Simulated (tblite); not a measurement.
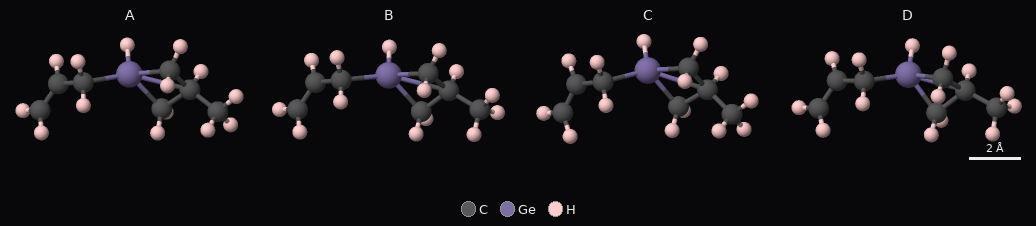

4 geometries from one relaxation of C$_{7}$H$_{14}$Ge, in shuffled order. The picture is a ball-and-stick view, seen at a tilt.

All numbers below come from GFN2-xTB geometry optimisation, gas phase in tblite. 

Put them in the order of the run, from the start to the converged end.

D, B, A, C. They are steps 0, 21, 50, 107, at +143.3 kJ/mol, +10.6 kJ/mol, +2.11 kJ/mol relative to the last. An H atom moves most after the best rigid fit: 1.06 Å. Largest moves by element: H 1.06 Å, C 0.47 Å, Ge 0.20 Å. Some distances before and after: C–Ge 2.375 → 2.513 Å, C–Ge 1.932 → 2.018 Å, C–Ge 1.910 → 1.995 Å, C–Ge 1.954 → 1.999 Å. Among the angles between lasting bonds that change: C–C–C 87.7° → 101.7°, Ge–C–H 110.1° → 121.9°, C–C–C 115.8° → 124.5°. Among other motions, torsion angles change about C–C by about 30°. Over 107 geometry steps the energy falls by 143.3 kJ/mol. Cost: 1.6 s on 1 thread of Arm Neoverse N1, on a shared host.
